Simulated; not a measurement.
## Run report: Ge$_{4}$Si$_{4}$N, geometry relaxation (part 1 of 3)

System: Ge$_{4}$Si$_{4}$N (slab, 9 atoms in the cell).
Method: DFT PBE+D3(BJ), scalar-relativistic, plane waves, PAW, PAW set soft_1, spin-polarised.

The input holds or restrains some coordinates. Forces given for the steps count only the free coordinates. Figures and captions count atoms from 1; the log counts them from 0 in places.

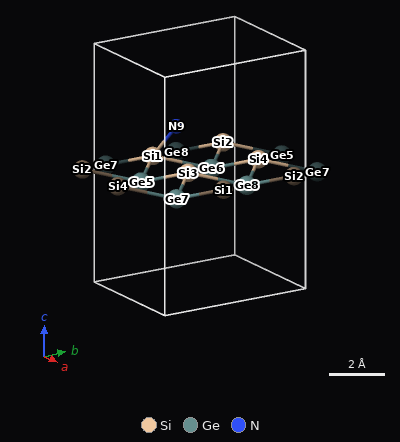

Figure 1. The structure as given in the input (ball-and-stick view of the cell of the calculation, with the vacuum cut short, seen slightly off an axis; neighbours outside the cell are drawn fainter; atoms are numbered from 1 in the order of the input). An atom can appear more than once, as a periodic image. Near neighbours in the periodic cell (some may lie outside the picture): Si has 3 Ge at 2.34 Å and 1 N at 1.66 Å; Si has 3 Ge at 2.34 Å; Ge has 3 Si at 2.34 Å; N has 1 Si at 1.66 Å.

The input
```yaml
crystal:
  lattice:
    - [7.8413045371, -1.0e-10, 0.0]
    - [-3.9206522685, 6.790768928, 0.0]
    - [0.0, 0.0, 16.0880080955]
  atoms:
    - { symbol: Si, position: [0.1666666667, 0.3333333333, 0.2851818614] }
    - { symbol: Si, position: [0.1666666667, 0.8333333333, 0.2851818614] }
    - { symbol: Si, position: [0.6666666667, 0.3333333333, 0.2851818614] }
    - { symbol: Si, position: [0.6666666667, 0.8333333333, 0.2851818614] }
    - { symbol: Ge, position: [0.3333333333, 0.1666666667, 0.248632396] }
    - { symbol: Ge, position: [0.3333333333, 0.6666666667, 0.248632396] }
    - { symbol: Ge, position: [0.8333333333, 0.1666666667, 0.248632396] }
    - { symbol: Ge, position: [0.8333333333, 0.6666666667, 0.248632396] }
    - { symbol: "N", position: [0.3333333333, 0.4166666667, 0.360771278], spin: 3.0 }
basis:
  ecutwfc: 420
kpoints:
  mp_grid: { grid: [6, 6, 1] }
hamiltonian:
  xc: pbe
  pseudopotentials: { kind: paw, paw: { folder: soft_1 } }
  dispersion: d3bj
scf:
  occupations: { method: gaussian, width: 0.1 }
output:
  forces: true
  eigenvalues: true
  populations: true
magnetization:
  spin_polarized: true
relax:
  adjacent_minimum: "off"
  f_tol: 0.025
  max_steps: 16
  constraints: [{ sites: [0, 1, 2, 3, 4, 5, 6, 7] }, { sites: [8], fix: xy }]
efield:
  axis: 3
  dipole_correction: true
  ramp_width: 0.04
```

Run as:
```bash
dft run input.yaml --threads 2 --pin off --max-ram 6144MiB --backend cpu --events-out ev --progress --plain --runs-dir out
```

What the program printed
```
Engine: dft, x86_64-unknown-linux-gnu
Pseudopotentials: kind: paw
Pseudopotential: Si, paw, valence charge 4, recommended cutoff 420 eV (normal), [file]
Pseudopotential: Ge, paw, valence charge 14, recommended cutoff 420 eV (normal), [file]
Pseudopotential: N, paw, valence charge 5, recommended cutoff 420 eV (normal), [file]
Functional definition: PBE
  parameter kappa = 0.804
  parameter beta = 0.06672455060314922
  exchange = pbe_x(kappa = kappa, mu = beta*pi^2/3)
  correlation = pbe_c(beta = beta)
Crystal: 9 atoms, lattice volume = 856.662 Å³
Basis set: ecut = 420 eV, 16715 PW (Γ), exchange–correlation on 108×108×216 points (8 copies of the dense FFT grid, shifted against one another)
Bands: 49, of which v1, the nominal top of the filled ones, is band 39 counted from 1 (38 counted from 0)
Symmetry: 2 space group operations
k-points: 13 of 36 (time reversal used)
Non-local potential: Si, projectors of the file, l = 0: 2, l = 1: 2, l = 2: 1
Non-local potential: Ge, projectors of the file, l = 0: 2, l = 1: 2, l = 2: 3, l = 3: 1
Non-local potential: N, projectors of the file, l = 0: 2, l = 1: 2, l = 2: 1
PAW form: soft (Blöchl's): semilocal exchange-correlation on the pseudo side does not see the compensation charge
PAW one-centre angular grid: Si, 110 points (default); XC on 64 Gauss nodes
PAW one-centre angular grid: Ge, 590 points (default); XC on 64 Gauss nodes
PAW one-centre angular grid: N, 110 points (default); XC on 64 Gauss nodes
Initial density: superposition of atomic densities (neutral atoms: chi_scale 0, normalization atom)
Starting moments: Σ|m| = 3 μB on 1 of 9 sites
Initial wavefunctions: pseudopotential atomic-orbital guess
Functional: x = pbe(κ = 0.804, μ = 0.2195149727645171), c = pbe(β = 0.06672455060314922)
SCF iter   1: F=—  HF=-20102.151738 eV  |F-HF|=—  |Δ(HF+E_count)|=         —  Δρ=3.20e-2 (↑1.06e-2 ↓3.20e-2)  dr2=1.56e1  dr2_m=2.42e0  M=0.858 μB ∫|m|=1.359 μB  β_m=0.30  ethr=3.10e-3  p=-0.000 e·Å  D=-5.58e-7 V/Å  ΔV_dip=0.00 eV  dr2_dipole=4.56e-1  V_vac-E_F(+/−)=6.34/6.34 eV  ⟨swp⟩=12.7  Hψ=6839  notcnv=0
efield: sawtooth ramp at fractional position 0.7847 (placed from the atoms, in the widest stretch of the axis that holds none; the zero of the levels goes with the place), width 0.0400; the density the first Hamiltonian is built on has a dipole p = -0.000 e·Å; the dipole correction subtracts the counter field D = -5.58e-7 V/Å, which shifts the + side's vacuum level by +0.00 eV against the − side's; the planar-averaged density in the ramp window peaks in size at 1.0e-6 e/Å³
preconditioner: auto → LDOS  [metal: Δε(μ)=0.052 eV  Ē_g=7.574 eV  σ=0.100 eV  W_gap=0.27  n_scr=92 (ndim 8)  ℏωp=7.5 eV  f_vac=0.671  D(μ)=2.28/eV (n_scr^D=2)]
spin=Collinear: LDOS preconditioning applied to the charge; magnetization (m = ρ↑ − ρ↓) channel mixes plain (no charge-response kernel on spin).
SCF iter   2: F=—  HF=-20101.584425 eV  |F-HF|=—  |Δ(HF+E_count)|=   5.67e-1  Δρ=2.20e-2 (↑7.05e-3 ↓2.20e-2)  dr2=8.02e0  dr2_m=1.11e0  M=0.821 μB ∫|m|=1.285 μB  β_m=0.30  ethr=3.10e-3  p=-0.100 e·Å  D=-2.12e-2 V/Å  ΔV_dip=0.34 eV  dr2_dipole=2.04e-1  V_vac-E_F(+/−)=6.08/5.74 eV  ⟨swp⟩=2.6  Hψ=1998  notcnv=0  defer=75  κ⁻¹=1.0e0(r=1)
SCF iter   3: F=—  HF=-20100.886134 eV  |F-HF|=—  |Δ(HF+E_count)|=   6.98e-1  Δρ=1.08e-2 (↑1.08e-2 ↓4.34e-3)  dr2=1.48e0  dr2_m=3.42e-1  M=1.003 μB ∫|m|=1.581 μB  β_m=0.30  ethr=3.10e-3  p=-0.299 e·Å  D=-6.31e-2 V/Å  ΔV_dip=1.02 eV  dr2_dipole=9.84e-2  V_vac-E_F(+/−)=5.34/4.32 eV  ⟨swp⟩=4.0  Hψ=2237  notcnv=0  defer=75  κ⁻¹=8.5e-3(r=2)
SCF iter   4: F=—  HF=-20100.884709 eV  |F-HF|=—  |Δ(HF+E_count)|=   1.42e-3  Δρ=6.93e-3 (↑5.15e-3 ↓6.93e-3)  dr2=2.03e-1  dr2_m=2.62e-1  M=0.906 μB ∫|m|=1.425 μB  β_m=0.30  ethr=1.93e-3  p=-0.203 e·Å  D=-4.29e-2 V/Å  ΔV_dip=0.69 eV  dr2_dipole=3.68e-3  V_vac-E_F(+/−)=5.48/4.79 eV  ⟨swp⟩=2.7  Hψ=1942  notcnv=0  defer=87  κ⁻¹=3.3e-3(r=3)
SCF iter   5: F=—  HF=-20100.975811 eV  |F-HF|=—  |Δ(HF+E_count)|=   9.11e-2  Δρ=4.86e-3 (↑4.20e-3 ↓4.86e-3)  dr2=3.58e-2  dr2_m=1.57e-1  M=0.903 μB ∫|m|=1.402 μB  β_m=0.30  ethr=2.63e-4  p=-0.213 e·Å  D=-4.50e-2 V/Å  ΔV_dip=0.72 eV  dr2_dipole=1.66e-3  V_vac-E_F(+/−)=5.39/4.67 eV  ⟨swp⟩=1.5  Hψ=1357  notcnv=0  defer=87  κ⁻¹=2.3e-4(r=4)
SCF iter   6: F=—  HF=-20101.033328 eV  |F-HF|=—  |Δ(HF+E_count)|=   5.75e-2  Δρ=3.62e-3 (↑3.46e-3 ↓3.62e-3)  dr2=4.22e-3  dr2_m=9.77e-2  M=0.895 μB ∫|m|=1.378 μB  β_m=0.30  ethr=4.65e-5  p=-0.227 e·Å  D=-4.79e-2 V/Å  ΔV_dip=0.77 eV  dr2_dipole=2.01e-4  V_vac-E_F(+/−)=5.37/4.60 eV  ⟨swp⟩=1.8  Hψ=1498  notcnv=0  defer=87  κ⁻¹=2.2e-5(r=5)
SCF iter   7: F=—  HF=-20101.067034 eV  |F-HF|=—  |Δ(HF+E_count)|=   3.37e-2  Δρ=3.13e-3 (↑2.67e-3 ↓3.13e-3)  dr2=7.29e-3  dr2_m=6.57e-2  M=0.876 μB ∫|m|=1.341 μB  β_m=0.30  ethr=5.47e-6  p=-0.230 e·Å  D=-4.87e-2 V/Å  ΔV_dip=0.78 eV  dr2_dipole=3.44e-4  V_vac-E_F(+/−)=5.39/4.61 eV  ⟨swp⟩=2.0  Hψ=1788  notcnv=0  defer=87  κ⁻¹=4.5e-6(r=6)
SCF iter   8: F=—  HF=-20101.087214 eV  |F-HF|=—  |Δ(HF+E_count)|=   2.02e-2  Δρ=2.53e-3 (↑2.20e-3 ↓2.53e-3)  dr2=3.84e-3  dr2_m=4.39e-2  M=0.864 μB ∫|m|=1.313 μB  β_m=1.20  ethr=5.47e-6  p=-0.234 e·Å  D=-4.95e-2 V/Å  ΔV_dip=0.80 eV  dr2_dipole=1.91e-4  V_vac-E_F(+/−)=5.40/4.60 eV  ⟨swp⟩=2.0  Hψ=1725  notcnv=0  defer=87
Mixer restart at iter 8: flushing history
spin-set hold released at iteration 8 (site moments contracting): the magnetisation degrees of freedom join the quasi-Newton model from the next iteration; the mixer history was flushed
SCF iter   9: F=—  HF=-20101.117163 eV  |F-HF|=—  |Δ(HF+E_count)|=   2.99e-2  Δρ=1.08e-3 (↑4.96e-4 ↓1.08e-3)  dr2=1.35e-2  dr2_m=4.20e-3  M=0.816 μB ∫|m|=1.220 μB  β_m=0.37  ethr=4.98e-6  p=-0.237 e·Å  D=-5.01e-2 V/Å  ΔV_dip=0.81 eV  dr2_dipole=6.22e-4  V_vac-E_F(+/−)=5.42/4.62 eV  ⟨swp⟩=3.0  Hψ=2164  notcnv=0  defer=87
density mixer auto → msr1: a metal under ldos (density of states about μ 0.61 of a free-electron gas's, 92 screened modes)
SCF iter  10: F=—  HF=-20101.122667 eV  |F-HF|=—  |Δ(HF+E_count)|=   5.50e-3  Δρ=8.42e-4 (↑5.38e-4 ↓8.42e-4)  dr2=4.83e-3  dr2_m=3.29e-3  M=0.811 μB ∫|m|=1.200 μB  β_m=0.69  ethr=4.98e-6  p=-0.243 e·Å  D=-5.12e-2 V/Å  ΔV_dip=0.82 eV  dr2_dipole=1.55e-4  V_vac-E_F(+/−)=5.43/4.61 eV  ⟨swp⟩=2.0  Hψ=1669  notcnv=0  defer=87
SCF iter  11: F=—  HF=-20101.131282 eV  |F-HF|=—  |Δ(HF+E_count)|=   8.61e-3  Δρ=3.09e-4 (↑1.49e-4 ↓3.09e-4)  dr2=1.41e-3  dr2_m=3.51e-4  M=0.779 μB ∫|m|=1.109 μB  β_m=0.71  ethr=4.98e-6  p=-0.246 e·Å  D=-5.19e-2 V/Å  ΔV_dip=0.84 eV  dr2_dipole=1.89e-4  V_vac-E_F(+/−)=5.44/4.61 eV  ⟨swp⟩=2.7  Hψ=1790  notcnv=0  defer=87
SCF iter  12: F=—  HF=-20101.131709 eV  |F-HF|=—  |Δ(HF+E_count)|=   4.27e-4  Δρ=1.30e-4 (↑1.27e-4 ↓1.30e-4)  dr2=1.03e-4  dr2_m=1.20e-4  M=0.771 μB ∫|m|=1.084 μB  β_m=0.85  ethr=1.83e-6  p=-0.253 e·Å  D=-5.35e-2 V/Å  ΔV_dip=0.86 eV  dr2_dipole=8.75e-6  V_vac-E_F(+/−)=5.45/4.59 eV  ⟨swp⟩=2.0  Hψ=1734  notcnv=0  defer=87
SCF iter  13: F=—  HF=-20101.131981 eV  |F-HF|=—  |Δ(HF+E_count)|=   2.72e-4  Δρ=7.02e-5 (↑4.95e-5 ↓7.02e-5)  dr2=6.68e-5  dr2_m=2.43e-5  M=0.764 μB ∫|m|=1.058 μB  β_m=0.86  ethr=1.33e-7  p=-0.251 e·Å  D=-5.31e-2 V/Å  ΔV_dip=0.85 eV  dr2_dipole=8.62e-6  V_vac-E_F(+/−)=5.45/4.60 eV  ⟨swp⟩=3.7  Hψ=2594  notcnv=0  defer=87
SCF iter  14: F=—  HF=-20101.132039 eV  |F-HF|=—  |Δ(HF+E_count)|=   5.77e-5  Δρ=2.96e-5 (↑1.81e-5 ↓2.96e-5)  dr2=1.18e-5  dr2_m=3.77e-6  M=0.759 μB ∫|m|=1.041 μB  β_m=0.88  ethr=2.03e-8  p=-0.253 e·Å  D=-5.34e-2 V/Å  ΔV_dip=0.86 eV  dr2_dipole=4.44e-7  V_vac-E_F(+/−)=5.46/4.60 eV  ⟨swp⟩=16.3  Hψ=7481  notcnv=0
SCF iter  15: F=—  HF=-20101.132050 eV  |F-HF|=—  |Δ(HF+E_count)|=   1.16e-5  Δρ=1.24e-5 (↑1.24e-5 ↓1.24e-5)  dr2=3.50e-6  dr2_m=9.41e-7  M=0.758 μB ∫|m|=1.034 μB  β_m=0.85  ethr=1.53e-8  p=-0.253 e·Å  D=-5.35e-2 V/Å  ΔV_dip=0.86 eV  dr2_dipole=2.22e-9  V_vac-E_F(+/−)=5.46/4.60 eV  ⟨swp⟩=8.3  Hψ=5188  notcnv=0
SCF iter  16: F=—  HF=-20101.132054 eV  |F-HF|=—  |Δ(HF+E_count)|=   3.55e-6  Δρ=6.09e-6 (↑5.26e-6 ↓6.09e-6)  dr2=3.05e-7  dr2_m=2.33e-7  M=0.757 μB ∫|m|=1.030 μB  β_m=0.93  ethr=4.55e-9  p=-0.253 e·Å  D=-5.35e-2 V/Å  ΔV_dip=0.86 eV  dr2_dipole=1.46e-9  V_vac-E_F(+/−)=5.46/4.60 eV  ⟨swp⟩=6.7  Hψ=4492  notcnv=0
SCF iter  17: F=-20101.132055 eV  HF=-20101.132055 eV  |F-HF|=7.51e-8  |Δ(HF+E_count)|=   1.36e-6  Δρ=2.34e-6 (↑2.34e-6 ↓2.33e-6)  dr2=1.18e-7  dr2_m=3.09e-8  M=0.757 μB ∫|m|=1.028 μB  ethr=3.96e-10  p=-0.253 e·Å  D=-5.35e-2 V/Å  ΔV_dip=0.86 eV  dr2_dipole=3.16e-10  V_vac-E_F(+/−)=5.46/4.60 eV  ⟨swp⟩=5.9  Hψ=3860  notcnv=0
SCF 1 converged in 17 iterations: F = -20101.132055 eV  dr2 = 1.18e-7
  greatest PAW one-centre occupation: 0.998 electrons in one spin orbital (limit 2), on the Ge atom at site 4 (counted from 0), in its partial waves of l = 2
relax step   1: F+E_penalty+E_count = -20101.13205507 eV  Δ(F+E_penalty+E_count) = +0.000e0 eV  max|allowed force component| = 4.498e-1 eV/Å  Δτ_max = 0.0000 Å  (17 SCF iters, dr2 threshold 1.56e-5 eV, accepted)
Initial density: handed on by an earlier stage of this run
Starting moments: Σ|m| = 3 μB on 1 of 9 sites; this step starts from the density that it was given
Initial wavefunctions: those handed on with the density
iter 1 solved again at ethr=5.82e-6 eV; its pass at ethr=3.10e-3 eV (dr2=4.48e-3 eV) is discarded
SCF iter   1: F=—  HF=-20101.135376 eV  |F-HF|=—  |Δ(HF+E_count)|=         —  Δρ=5.81e-4 (↑3.98e-4 ↓5.81e-4)  dr2=4.48e-3  dr2_m=1.27e-3  M=0.770 μB ∫|m|=1.045 μB  β_m=1.20  ethr=5.82e-6  p=-0.253 e·Å  D=-5.35e-2 V/Å  ΔV_dip=0.86 eV  dr2_dipole=7.02e-5  V_vac-E_F(+/−)=5.45/4.58 eV  ⟨swp⟩=1.5  Hψ=3187  notcnv=0  defer=18
efield: sawtooth ramp at fractional position 0.7847 (handed on by an earlier solve), width 0.0400; the density the first Hamiltonian is built on has a dipole p = -0.253 e·Å; the dipole correction subtracts the counter field D = -5.35e-2 V/Å, which shifts the + side's vacuum level by +0.86 eV against the − side's; the planar-averaged density in the ramp window peaks in size at 1.0e-6 e/Å³
preconditioner: auto → LDOS  [metal: Δε(μ)=0.017 eV  Ē_g=7.113 eV  σ=0.100 eV  W_gap=0.10  n_scr=92 (ndim 8)  ℏωp=7.5 eV  f_vac=0.693  D(μ)=2.32/eV (n_scr^D=2)]
spin=Collinear: LDOS preconditioning applied to the charge; magnetization (m = ρ↑ − ρ↓) channel mixes plain (no charge-response kernel on spin).
SCF iter   2: F=—  HF=-20101.136339 eV  |F-HF|=—  |Δ(HF+E_count)|=   9.63e-4  Δρ=2.55e-4 (↑1.75e-4 ↓2.55e-4)  dr2=2.26e-3  dr2_m=3.64e-5  M=0.778 μB ∫|m|=1.056 μB  β_m=0.33  ethr=5.82e-6  p=-0.253 e·Å  D=-5.35e-2 V/Å  ΔV_dip=0.86 eV  dr2_dipole=2.87e-5  V_vac-E_F(+/−)=5.45/4.59 eV  ⟨swp⟩=2.0  Hψ=1671  notcnv=0  defer=18
density mixer auto → msr1: a metal under ldos (density of states about μ 0.63 of a free-electron gas's, 92 screened modes)
SCF iter   3: F=—  HF=-20101.136000 eV  |F-HF|=—  |Δ(HF+E_count)|=   3.39e-4  Δρ=1.73e-4 (↑1.73e-4 ↓1.52e-4)  dr2=6.93e-4  dr2_m=9.48e-5  M=0.780 μB ∫|m|=1.060 μB  β_m=0.65  ethr=2.93e-6  p=-0.254 e·Å  D=-5.36e-2 V/Å  ΔV_dip=0.86 eV  dr2_dipole=8.25e-6  V_vac-E_F(+/−)=5.45/4.59 eV  ⟨swp⟩=1.5  Hψ=1424  notcnv=0  defer=18
SCF iter   4: F=—  HF=-20101.136127 eV  |F-HF|=—  |Δ(HF+E_count)|=   1.26e-4  Δρ=1.76e-5 (↑1.76e-5 ↓1.66e-5)  dr2=5.38e-6  dr2_m=1.16e-6  M=0.777 μB ∫|m|=1.060 μB  β_m=0.69  ethr=9.00e-7  p=-0.254 e·Å  D=-5.37e-2 V/Å  ΔV_dip=0.86 eV  dr2_dipole=6.32e-8  V_vac-E_F(+/−)=5.46/4.59 eV  ⟨swp⟩=2.0  Hψ=1541  notcnv=0  defer=18
iter 5 did not close the SCF: its close was put off for a magnetic moment that had not settled (scf_convergence_deferred on its scf_iter line)
SCF iter   5: F=-20101.136160 eV  HF=-20101.136156 eV  |F-HF|=4.73e-6  |Δ(HF+E_count)|=   2.92e-5  Δρ=9.17e-6 (↑7.27e-6 ↓9.17e-6)  dr2=1.60e-6  dr2_m=3.78e-7  M=0.777 μB ∫|m|=1.061 μB  β_m=0.68  ethr=6.98e-9  p=-0.255 e·Å  D=-5.38e-2 V/Å  ΔV_dip=0.87 eV  dr2_dipole=8.19e-8  V_vac-E_F(+/−)=5.46/4.59 eV  ⟨swp⟩=11.6  Hψ=5333  notcnv=0
iter 6 did not close the SCF: its close was put off for a magnetic moment that had not settled (scf_convergence_deferred on its scf_iter line)
SCF iter   6: F=-20101.136161 eV  HF=-20101.136161 eV  |F-HF|=2.21e-7  |Δ(HF+E_count)|=   5.38e-6  Δρ=4.85e-6 (↑4.85e-6 ↓4.66e-6)  dr2=4.97e-7  dr2_m=1.41e-7  M=0.777 μB ∫|m|=1.061 μB  β_m=0.70  ethr=2.07e-9  p=-0.255 e·Å  D=-5.38e-2 V/Å  ΔV_dip=0.87 eV  dr2_dipole=5.61e-8  V_vac-E_F(+/−)=5.46/4.59 eV  ⟨swp⟩=5.7  Hψ=4032  notcnv=0
SCF iter   7: F=-20101.136162 eV  HF=-20101.136162 eV  |F-HF|=9.96e-8  |Δ(HF+E_count)|=   5.71e-7  Δρ=2.62e-6 (↑2.62e-6 ↓2.43e-6)  dr2=5.75e-8  dr2_m=4.29e-8  M=0.777 μB ∫|m|=1.061 μB  ethr=6.46e-10  p=-0.255 e·Å  D=-5.38e-2 V/Å  ΔV_dip=0.87 eV  dr2_dipole=3.86e-9  V_vac-E_F(+/−)=5.46/4.59 eV  ⟨swp⟩=2.7  Hψ=3438  notcnv=0
SCF 2 converged in 7 iterations: F = -20101.136162 eV  dr2 = 5.75e-8
  greatest PAW one-centre occupation: 0.998 electrons in one spin orbital (limit 2), on the Ge atom at site 5 (counted from 0), in its partial waves of l = 2
relax step   2: F+E_penalty+E_count = -20101.13616176 eV  Δ(F+E_penalty+E_count) = -4.107e-3 eV  max|allowed force component| = 2.639e-1 eV/Å  Δτ_max = 0.0115 Å  (7 SCF iters, dr2 threshold 1.26e-5 eV, accepted)
```

Timing: the PBE+D3(BJ) relaxation behind this (9 atoms in its input) needed 4 min of wall time on 2 threads of Intel Xeon Platinum 8259CL (Skylake/Cascade Lake), with a peak memory of 1.5 GiB. The host was shared with other jobs. The program was a development build.
